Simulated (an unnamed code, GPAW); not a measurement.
**How MnAgCl3 (model structure) absorbs and reflects light**

Aim: the dielectric function of MnAgCl3 (model structure), and the optical constants that follow from it. The cell was made here by substitution or stacking, whether or not such a phase is known. It was built so: All F replaced by Cl and Zn replaced by Mn in the Pm-3m structure of ZnAgF3. The cell is first relaxed with the unnamed code.

Method: DFT, PBE, plane-wave PAW (GPAW data sets), scalar-relativistic, RPA, optical limit, in GPAW 26.7.0.

## (1) The structure

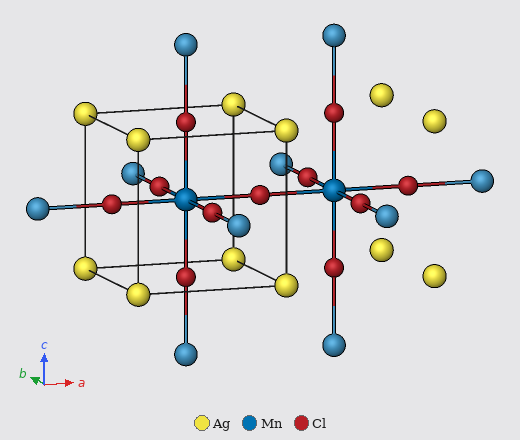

The cell as given, slightly off an axis (silver yellow, manganese blue, chlorine red). 2×1×1 cells are drawn. Some periodic images of atoms are drawn too.

## (2) Relaxation

The structure was built or cut out here, so it is relaxed before any spectrum is computed.

This step: DFT, PBE, plane-wave PAW, default files, scalar-relativistic, relaxation (unnamed code).

Input file input.yaml:

```yaml
crystal:
  lattice:
    - [5.1049589, 0.0, 0.0]
    - [0.0, 5.1049589, 0.0]
    - [0.0, 0.0, 5.1049589]
  atoms:
    - { symbol: Ag, position: [0.0, 0.0, 0.0] }
    - { symbol: Mn, position: [0.5, 0.5, 0.5], spin: 4.0 }
    - { symbol: Cl, position: [0.5, 0.0, 0.5] }
    - { symbol: Cl, position: [0.0, 0.5, 0.5] }
    - { symbol: Cl, position: [0.5, 0.5, 0.0] }
magnetization:
  spin_polarized: true
kpoints:
  mp_grid: { grid: [5, 5, 5] }
scf:
  occupations: { method: fermi_dirac, width: 0.05 }
hamiltonian:
  xc: pbe
output:
  forces: true
  stress: true
  write_density: true
  write_potential: true
  elf: true
  volumetric_format: npy
relax:
  f_tol: 0.02
  max_steps: 50
  cell: {}
```

Run with:

```bash
> dft run input.yaml --threads 1 --pin off --max-ram 4096MiB --backend cpu --events-out ev --progress --plain --runs-dir out
```

Numbers of over 12 decimals in the logs are rounded to 6 here.

The program printed:

```text
Engine: dft, aarch64-unknown-linux-gnu
Pseudopotentials: kind: paw
Pseudopotential: Ag, paw, valence charge 19, recommended cutoff 420 eV (normal), Ag.paw
Pseudopotential: Mn, paw, valence charge 15, recommended cutoff 420 eV (normal), Mn.paw
Pseudopotential: Cl, paw, valence charge 7, recommended cutoff 420 eV (normal), Cl.paw
Functional definition: PBE
  parameter kappa = 0.804
  parameter beta = 0.066725
  exchange = pbe_x(kappa = kappa, mu = beta*pi^2/3)
  correlation = pbe_c(beta = beta)
Crystal: 5 atoms, lattice volume = 133.038 Å³
Basis set: ecut = 420 eV, 2553 PW (Γ), exchange–correlation on 72×72×72 points (8 copies of the dense FFT grid, shifted against one another)
Bands: 36, of which v1, the nominal top of the filled ones, is band 28 counted from 1 (27 counted from 0)
Symmetry: 48 space group operations
Space group: Pm-3m (ITA 221), of the structure as read, at distance tolerance 5.1e-5 Å
Magnetic group: BNS 221.92 (UNI 1594), of the structure as read, at distance tolerance 5.1e-5 Å
k-points: 10 of 125
Non-local potential: Ag, projectors of the file, l = 0: 3, l = 1: 2, l = 2: 2, l = 3: 1
Non-local potential: Mn, projectors of the file, l = 0: 3, l = 1: 2, l = 2: 3, l = 3: 1
Non-local potential: Cl, projectors of the file, l = 0: 2, l = 1: 2, l = 2: 2
PAW form: soft (Blöchl's): semilocal exchange-correlation on the pseudo side does not see the compensation charge
PAW one-centre angular grid: Ag, 590 points (default); XC on 64 Gauss nodes
PAW one-centre angular grid: Mn, 590 points (default); XC on 64 Gauss nodes
PAW one-centre angular grid: Cl, 110 points (default); XC on 64 Gauss nodes
Initial density: superposition of atomic densities (chi_scale 0.1, normalization cell, long waves kept (reshape's long-wave potential 0.02 eV rms))
Starting moments: Σ|m| = 4 μB on 1 of 5 sites
Initial wavefunctions: pseudopotential atomic-orbital guess
Functional: x = pbe(κ = 0.804, μ = 0.219515), c = pbe(β = 0.066725)
SCF iter   1: F=—  HF=-14732.944278 eV  |F-HF|=—  |Δ(HF+E_count)|=         —  Δρ=7.43e-2 (↑7.43e-2 ↓4.27e-2)  dr2=1.89e1  dr2_m=4.90e-1  M=4.688 μB ∫|m|=4.688 μB  β_m=0.30  ethr=3.10e-3  ⟨swp⟩=6.5  Hψ=2834  notcnv=0
Mixer restart at iter 1: flushing history
preconditioner: auto → Kerker (q_TF=auto, 2.355 Å⁻¹)  [metal: Δε(μ)=0.118 eV  Ē_g=8.783 eV  σ=0.050 eV  W_gap=0.47  n_scr=26 (ndim 8)  ℏωp=20.1 eV  f_vac=0.041  D(μ)=3.04/eV (n_scr^D=18)]
spin=Collinear: Kerker preconditioning applied to the charge; magnetization (m = ρ↑ − ρ↓) channel mixes plain (no charge-response kernel on spin).
SCF iter   2: F=—  HF=-14731.099436 eV  |F-HF|=—  |Δ(HF+E_count)|=    1.84e0  Δρ=3.80e-2 (↑3.80e-2 ↓1.54e-2)  dr2=3.59e0  dr2_m=4.48e-1  M=4.916 μB ∫|m|=4.917 μB  β_m=0.40  ethr=3.10e-3  ⟨swp⟩=3.1  Hψ=1637  notcnv=0  defer=20
preconditioner: auto → Resta (q_TF=auto, 2.355 Å⁻¹)  ε∞=6.2  [insulator: Δε(μ)=0.136 eV  Ē_g=8.822 eV  σ=0.050 eV  W_gap=0.56  n_scr=26 (ndim 8)  ℏωp=20.1 eV  f_vac=0.038  D(μ)=1.35/eV (n_scr^D=6)  ε∞_Penn≈6.2]
spin=Collinear: Resta preconditioning applied to the charge; magnetization (m = ρ↑ − ρ↓) channel mixes plain (no charge-response kernel on spin).
SCF iter   3: F=—  HF=-14730.632296 eV  |F-HF|=—  |Δ(HF+E_count)|=   4.67e-1  Δρ=1.37e-2 (↑1.37e-2 ↓1.03e-2)  dr2=3.48e-1  dr2_m=1.24e-1  M=4.995 μB ∫|m|=4.995 μB  β_m=0.57  ethr=3.10e-3  ⟨swp⟩=2.6  Hψ=1313  notcnv=0  defer=21
SCF iter   4: F=—  HF=-14730.637128 eV  |F-HF|=—  |Δ(HF+E_count)|=   4.83e-3  Δρ=5.04e-3 (↑2.54e-3 ↓5.04e-3)  dr2=4.37e-2  dr2_m=4.52e-3  M=4.988 μB ∫|m|=4.988 μB  β_m=0.65  ethr=6.32e-4  ⟨swp⟩=2.6  Hψ=1421  notcnv=0  defer=20
SCF iter   5: F=—  HF=-14730.673591 eV  |F-HF|=—  |Δ(HF+E_count)|=         —  Δρ=2.82e-3 (↑7.64e-4 ↓2.82e-3)  dr2=1.24e-2  dr2_m=2.06e-3  M=4.986 μB ∫|m|=4.986 μB  β_m=0.65  ethr=7.95e-5  ⟨swp⟩=2.5  Hψ=1307  notcnv=0  defer=28
Mixer restart at iter 5: flushing history
SCF iter   6: F=—  HF=-14730.678504 eV  |F-HF|=—  |Δ(HF+E_count)|=   4.91e-3  Δρ=1.23e-3 (↑1.23e-3 ↓9.39e-4)  dr2=8.29e-4  dr2_m=1.24e-3  M=4.987 μB ∫|m|=4.987 μB  β_m=0.78  ethr=2.26e-5  ⟨swp⟩=2.0  Hψ=1292  notcnv=0  defer=28
SCF iter   7: F=—  HF=-14730.678724 eV  |F-HF|=—  |Δ(HF+E_count)|=   2.20e-4  Δρ=5.01e-4 (↑3.27e-4 ↓5.01e-4)  dr2=7.69e-4  dr2_m=2.45e-5  M=4.986 μB ∫|m|=4.986 μB  β_m=0.79  ethr=1.51e-6  ⟨swp⟩=2.0  Hψ=1360  notcnv=0  defer=28
SCF iter   8: F=—  HF=-14730.678885 eV  |F-HF|=—  |Δ(HF+E_count)|=   1.60e-4  Δρ=1.45e-4 (↑1.45e-4 ↓8.38e-5)  dr2=6.07e-5  dr2_m=1.89e-6  M=4.987 μB ∫|m|=4.987 μB  β_m=0.89  ethr=1.40e-6  ⟨swp⟩=2.0  Hψ=1295  notcnv=0  defer=28
SCF iter   9: F=—  HF=-14730.679181 eV  |F-HF|=—  |Δ(HF+E_count)|=   2.96e-4  Δρ=4.86e-5 (↑4.68e-5 ↓4.86e-5)  dr2=1.52e-5  dr2_m=1.80e-8  M=4.987 μB ∫|m|=4.987 μB  β_m=0.91  ethr=1.10e-7  ⟨swp⟩=2.4  Hψ=1223  notcnv=0  defer=28
SCF iter  10: F=—  HF=-14730.679191 eV  |F-HF|=—  |Δ(HF+E_count)|=   1.04e-5  Δρ=2.47e-5 (↑2.47e-5 ↓1.87e-5)  dr2=2.39e-6  dr2_m=3.02e-8  M=4.987 μB ∫|m|=4.987 μB  β_m=0.95  ethr=2.77e-8  ⟨swp⟩=2.1  Hψ=1220  notcnv=0  defer=28
SCF iter  11: F=—  HF=-14730.679193 eV  |F-HF|=—  |Δ(HF+E_count)|=   1.67e-6  Δρ=8.53e-6 (↑8.53e-6 ↓7.58e-6)  dr2=3.83e-7  dr2_m=1.70e-9  M=4.986 μB ∫|m|=4.987 μB  β_m=0.97  ethr=4.34e-9  ⟨swp⟩=2.3  Hψ=1151  notcnv=0  defer=28
SCF iter  12: F=—  HF=-14730.679193 eV  |F-HF|=—  |Δ(HF+E_count)|=   1.77e-7  Δρ=1.34e-6 (↑1.04e-6 ↓1.34e-6)  dr2=1.14e-8  dr2_m=1.20e-10  M=4.986 μB ∫|m|=4.987 μB  β_m=0.98  ethr=6.96e-10  ⟨swp⟩=2.0  Hψ=1114  notcnv=0  defer=28
SCF iter  13: F=-14730.679193 eV  HF=-14730.679193 eV  |F-HF|=5.86e-10  |Δ(HF+E_count)|=   1.73e-8  Δρ=5.88e-7 (↑5.88e-7 ↓3.52e-7)  dr2=9.46e-10  dr2_m=3.39e-11  M=4.986 μB ∫|m|=4.987 μB  ethr=2.07e-11  ⟨swp⟩=5.0  Hψ=3865  notcnv=0
SCF 1 converged in 13 iterations: F = -14730.679193 eV  dr2 = 9.46e-10
  greatest PAW one-centre occupation: 1.004 electrons in one spin orbital (limit 2), on the Mn atom at site 1 (counted from 0), in its partial waves of l = 1
relax step   1: F+E_penalty+E_count = -14730.67919281 eV  Δ(F+E_penalty+E_count) = +0.000e0 eV  max|allowed force component| = 1.381e-29 eV/Å  Δτ_max = 0.0000 Å  P = -2.591 GPa  Ω = 133.038 Å³  (13 SCF iters, dr2 threshold 1.00e-7 eV, accepted)
Crystal: 5 atoms, lattice volume = 126.061 Å³
Basis set: ecut = 420 eV, 2517 PW (Γ), exchange–correlation on 72×72×72 points (8 copies of the dense FFT grid, shifted against one another)
Initial density: handed on by an earlier stage of this run
Starting moments: Σ|m| = 4 μB on 1 of 5 sites; this step starts from the density that it was given
[...]
SCF iter   6: F=—  HF=-14730.776770 eV  |F-HF|=—  |Δ(HF+E_count)|=   1.94e-5  Δρ=2.42e-5 (↑1.80e-5 ↓2.42e-5)  dr2=2.16e-6  dr2_m=5.82e-8  M=4.976 μB ∫|m|=4.976 μB  β_m=0.89  ethr=1.65e-8  ⟨swp⟩=2.2  Hψ=1097  notcnv=0
SCF iter   7: F=—  HF=-14730.776774 eV  |F-HF|=—  |Δ(HF+E_count)|=   3.50e-6  Δρ=9.11e-6 (↑9.11e-6 ↓8.17e-6)  dr2=1.87e-7  dr2_m=3.96e-8  M=4.976 μB ∫|m|=4.976 μB  β_m=0.95  ethr=3.93e-9  ⟨swp⟩=2.1  Hψ=1158  notcnv=0
SCF iter   8: F=-14730.776774 eV  HF=-14730.776774 eV  |F-HF|=7.89e-9  |Δ(HF+E_count)|=   2.12e-7  Δρ=2.80e-6 (↑2.80e-6 ↓1.64e-6)  dr2=2.27e-8  dr2_m=7.53e-10  M=4.976 μB ∫|m|=4.976 μB  ethr=3.39e-10  ⟨swp⟩=5.9  Hψ=4424  notcnv=0
SCF 3 converged in 8 iterations: F = -14730.776774 eV  dr2 = 2.27e-8
relax step   3: F+E_penalty+E_count = -14730.77677422 eV  Δ(F+E_penalty+E_count) = -1.447e-2 eV  max|allowed force component| = 3.061e-29 eV/Å  Δτ_max = 0.0000 Å  P = +0.178 GPa  Ω = 121.442 Å³  energy of the carried Pulay correction = +1.981e-3 eV  (8 SCF iters, dr2 threshold 5.00e-7 eV, accepted)
[...]
relax step   4: F+E_penalty+E_count = -14730.77699460 eV  Δ(F+E_penalty+E_count) = -2.204e-4 eV  max|allowed force component| = 1.725e-29 eV/Å  Δτ_max = 0.0000 Å  P = -0.007 GPa  Ω = 122.069 Å³  energy of the carried Pulay correction = +1.869e-3 eV  (7 SCF iters, dr2 threshold 7.89e-8 eV, accepted)
Initial wavefunctions: pseudopotential atomic-orbital guess (no wavefunctions were taken with the density)
iter 1 solved again at ethr=2.61e-7 eV; its pass at ethr=3.10e-3 eV (dr2=1.44e-4 eV) is discarded
SCF iter   1: F=—  HF=-14730.774899 eV  |F-HF|=—  |Δ(HF+E_count)|=         —  Δρ=8.51e-5 (↑8.03e-5 ↓8.51e-5)  dr2=8.09e-6  dr2_m=1.33e-6  M=4.977 μB ∫|m|=4.977 μB  β_m=0.65  ethr=2.61e-7  ⟨swp⟩=3.0  Hψ=4789  notcnv=0
preconditioner: auto → Resta (q_TF=auto, 2.389 Å⁻¹)  ε∞=6.0  [insulator: Δε(μ)=0.238 eV  Ē_g=9.422 eV  σ=0.050 eV  W_gap=0.83  n_scr=26 (ndim 8)  ℏωp=21.0 eV  f_vac=0.039  D(μ)=0.61/eV (n_scr^D=0)  ε∞_Penn≈6.0]
spin=Collinear: Resta preconditioning applied to the charge; magnetization (m = ρ↑ − ρ↓) channel mixes plain (no charge-response kernel on spin).
SCF iter   2: F=—  HF=-14730.774907 eV  |F-HF|=—  |Δ(HF+E_count)|=   7.59e-6  Δρ=3.31e-5 (↑3.31e-5 ↓3.27e-5)  dr2=1.90e-6  dr2_m=2.16e-7  M=4.977 μB ∫|m|=4.977 μB  β_m=0.59  ethr=1.47e-8  ⟨swp⟩=2.0  Hψ=1187  notcnv=0
SCF iter   3: F=—  HF=-14730.774908 eV  |F-HF|=—  |Δ(HF+E_count)|=   1.42e-6  Δρ=9.65e-6 (↑7.15e-6 ↓9.65e-6)  dr2=1.20e-7  dr2_m=8.60e-9  M=4.977 μB ∫|m|=4.977 μB  β_m=0.59  ethr=3.46e-9  ⟨swp⟩=2.2  Hψ=1015  notcnv=0
SCF iter   4: F=—  HF=-14730.774909 eV  |F-HF|=—  |Δ(HF+E_count)|=   8.90e-7  Δρ=6.34e-6 (↑3.46e-6 ↓6.34e-6)  dr2=1.08e-7  dr2_m=1.10e-8  M=4.977 μB ∫|m|=4.978 μB  β_m=0.80  ethr=2.18e-10  ⟨swp⟩=2.4  Hψ=1244  notcnv=0
SCF iter   5: F=—  HF=-14730.774909 eV  |F-HF|=—  |Δ(HF+E_count)|=   5.39e-7  Δρ=4.12e-6 (↑1.83e-6 ↓4.12e-6)  dr2=7.85e-8  dr2_m=3.67e-9  M=4.977 μB ∫|m|=4.978 μB  β_m=0.90  ethr=1.97e-10  ⟨swp⟩=2.0  Hψ=951  notcnv=0
SCF iter   6: F=—  HF=-14730.774910 eV  |F-HF|=—  |Δ(HF+E_count)|=   4.40e-8  Δρ=6.53e-6 (↑6.53e-6 ↓2.23e-6)  dr2=6.35e-8  dr2_m=5.80e-9  M=4.977 μB ∫|m|=4.978 μB  β_m=0.78  ethr=1.43e-10  ⟨swp⟩=2.5  Hψ=1375  notcnv=0
SCF iter   7: F=—  HF=-14730.774910 eV  |F-HF|=—  |Δ(HF+E_count)|=   2.63e-8  Δρ=1.64e-6 (↑1.64e-6 ↓7.52e-7)  dr2=4.77e-9  dr2_m=3.05e-10  M=4.977 μB ∫|m|=4.978 μB  β_m=0.89  ethr=1.16e-10  ⟨swp⟩=2.0  Hψ=1046  notcnv=0
SCF iter   8: F=—  HF=-14730.774910 eV  |F-HF|=—  |Δ(HF+E_count)|=   2.04e-8  Δρ=2.96e-7 (↑2.96e-7 ↓1.28e-7)  dr2=1.27e-10  dr2_m=1.54e-11  M=4.977 μB ∫|m|=4.978 μB  β_m=0.91  ethr=8.68e-12  ⟨swp⟩=2.0  Hψ=1179  notcnv=0
SCF iter   9: F=—  HF=-14730.774910 eV  |F-HF|=—  |Δ(HF+E_count)|=  8.37e-11  Δρ=6.39e-8 (↑6.39e-8 ↓2.86e-8)  dr2=8.25e-12  dr2_m=4.77e-13  M=4.977 μB ∫|m|=4.978 μB  β_m=0.96  ethr=1.00e-12  ⟨swp⟩=1.5  Hψ=790  notcnv=0
SCF iter  10: F=-14730.774910 eV  HF=-14730.774910 eV  |F-HF|=1.82e-12  |Δ(HF+E_count)|=  9.09e-12  Δρ=2.34e-8 (↑2.34e-8 ↓1.71e-8)  dr2=2.56e-12  dr2_m=3.41e-14  M=4.977 μB ∫|m|=4.978 μB  ethr=1.00e-12  ⟨swp⟩=4.3  Hψ=2835  notcnv=0
SCF 5 converged in 10 iterations: F = -14730.774910 eV  dr2 = 2.56e-12
relax step   5: F+E_penalty+E_count = -14730.77490953 eV  Δ(F+E_penalty+E_count) = +2.085e-3 eV  max|allowed force component| = 6.679e-30 eV/Å  Δτ_max = 0.0000 Å  P = -0.004 GPa  Ω = 122.069 Å³  stress off target by 3.53e-3 GPa  SCF on the basis re-selected at this cell (its energy is not comparable with the rows above)  (10 SCF iters)
basis re-selected at this cell: Δ(F+E_penalty+E_count) = +2.085e-3 eV, ΔP = +0.004 GPa vs the last step (what re-selecting the basis moved, of the pressure what is left beyond the Pulay correction that the steps carried, after the strain that the cell walked since its last selection, with what the two solves' SCF thresholds leave and, on support functions, any second-order correction that the steps lacked; it is no m [...]
SCF converged after 10 iterations
Magnetization: 4.9774 μB (29.9887 up, 25.0113 down)
Absolute magnetization: 4.9776 μB (∫|ρ↑−ρ↓|, with the PAW one-centre terms)
Spin contamination: 0.0117 ħ² per cell (⟨S²⟩ above its minimum at these occupations)
Per-site moments (μB) at R_I (Å): [(0.00949028, 1.446920), (4.317212, 1.023127), (0.076419, 1.023127), (0.076419, 1.023127), (0.076419, 1.023127)]
Free energy (F): -14730.774910 eV
Harris-Foulkes:  -14730.774910 eV  (|F-HF|=1.82e-12)
Internal energy: -14730.768874 eV  (E = F + TS)
E sigma→0 (E₀):  -14730.771892 eV
Entropy (-TS):   -0.006035 eV (-1.207 meV/atom)
Fermi energy:    6.078702 eV
--- Per-component energies (eV) ---
  E_band       = -836.455860
  E_kinetic    = 1308.603382
  E_local      = -6818.673401  (includes V_loc(G=0)·N_el)
  E_nonlocal   = 424.931680
  E_hartree    = 2852.335841
  E_xc         = -612.519767
  E_vxc        = -736.255421  (∫ρ·V_xc dr)
  E_paw        = -7192.509609  (= ΣΔE_a)
  E_vpaw       = -719.734258  (= ΣTr[D̂ρ^β])
  E_aug_tail   = 0.000575  (compensation charges beyond the density's cutoff)
  E_ewald      = -4692.937574
  E_smearing   = -0.006035  (= −TS)
  E_closure    = 0.000000  (closes the sum)
  Σ components = -14730.774910   (vs F -14730.774910, Δ=0.00e0)
--- Forces (eV/Å), atoms counted from 1 ---
  atom   1  Ag     0.00000000     0.00000000     0.00000000
  atom   2  Mn     0.00000000     0.00000000     0.00000000
  atom   3  Cl    -0.00000000    -0.00000000     0.00000000
  atom   4  Cl     0.00000000     0.00000000     0.00000000
  atom   5  Cl    -0.00000000    -0.00000000     0.00000000
  max |Σ_I F_I| component: 8.68e-30 eV/Å
--- Stress (GPa, compression-positive) ---
       -0.003525      -0.000000      -0.000000
       -0.000000      -0.003525      -0.000000
       -0.000000      -0.000000      -0.003525
  P = ⅓ Tr σ = -0.0035 GPa (-0.035 kbar)
--- Band table (eV; the first three rows and the last of 20) ---
  k-point 0 ↑: bands = [... 24 lower, 3.0951, 3.3082, 3.3082, 3.3082, 3.4630, 3.4630, 5.6737, 7.9910, ... 4 higher]
  k-point 1 ↑: bands = [... 24 lower, 3.3039, 3.3039, 3.4628, 3.6637, 3.6637, 4.0881, 6.1894, 8.6775, ... 4 higher]
  k-point 2 ↑: bands = [... 24 lower, 3.4560, 3.4560, 3.4614, 3.9627, 3.9627, 4.4558, 7.1101, 9.9769, ... 4 higher]
  k-point 9 ↓: bands = [... 24 lower, 3.8571, 6.3923, 7.8912, 7.9165, 7.9165, 9.2023, 9.2023, 11.4301, ... 4 higher]
--- Relaxed structure (4 steps of the walk, 4 accepted, 1 SCFs on fresh bases) ---
  F+E_penalty+E_count = -14730.77490953 eV   max|allowed force component| = 6.679e-30 eV/Å   (the final SCF, on the basis selected at the relaxed cell)
  cell:  # Å, volume = 122.0694 Å³
    - [4.960616, 0, 0.0]
    - [0, 4.960616, 0]
    - [0.0, 0, 4.960616]
  atoms:
    - { symbol: Ag, position: [0, 0, 0] }
    - { symbol: Mn, position: [0.5, 0.5, 0.5] }
    - { symbol: Cl, position: [0.5, 0, 0.5] }
    - { symbol: Cl, position: [0, 0.5, 0.5] }
    - { symbol: Cl, position: [0.5, 0.5, 0] }
```

Run time: 36 s. Hardware: 1 thread of Arm Neoverse V1, shared host; peak memory 0.44 GiB.

The steps of the relaxation:

| step | energy less that of the first step (eV) | largest force component (eV/Å) | pressure (GPa) | volume (Å³) |
| --- | --- | --- | --- | --- |
| 1 | 0.0000 | 0.0000 | -2.59 | 133.04 |
| 2 | -0.0831 | 0.0000 | -1.09 | 126.06 |
| 3 | -0.0976 | 0.0000 | 0.18 | 121.44 |
| 4 | -0.0978 | 0.0000 | -0.01 | 122.07 |
| 5* | -0.0957 | 0.0000 | 0.00 | 122.07 |

Relaxation steps marked * repeat the geometry before them on a plane-wave basis chosen anew for their cell, so energy and pressure can jump there.

Forces are held to the 48 operations that the run works with; a distortion that breaks them can't arise in this run.

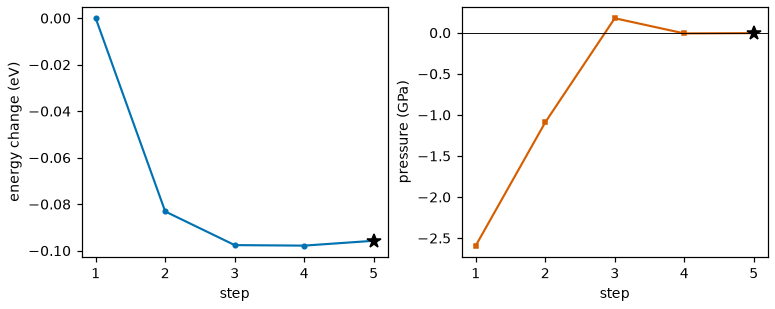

Energy and pressure along the relaxation. Stars mark steps on a basis chosen anew.

| conventional cell, symmetrised | before | after | change |
| --- | --- | --- | --- |
| a (Å) | 5.105 | 4.961 | -2.8 % |
| b (Å) | 5.105 | 4.961 | -2.8 % |
| c (Å) | 5.105 | 4.961 | -2.8 % |
| volume (Å³/atom) | 26.61 | 24.41 | -8.2 % |

Final coordinates:

```xyz
5
Lattice="4.9606 0.0000 0.0000 0.0000 4.9606 0.0000 0.0000 0.0000 4.9606" Properties=species:S:1:pos:R:3 pbc="T T T"
Ag    0.0000    0.0000    0.0000
Mn    2.4803    2.4803    2.4803
Cl    2.4803    0.0000    2.4803
Cl    0.0000    2.4803    2.4803
Cl    2.4803    2.4803    0.0000
```

The relaxation ends with a pressure of 0.00 GPa.

(Continued in part 2 of 3.)

[Machine, clock and banner lines and Python warnings are left out of the logs.]

[Logs are printed without paths, hosts, clocks, repeated set-up lines and the standing remarks that a program may print on its own settings, such as how far it seeks lower states.]

[Hosts, paths, dates, database ids (printed as entryN), source tags and the programs' standing remarks are cut or masked in the printed files.]
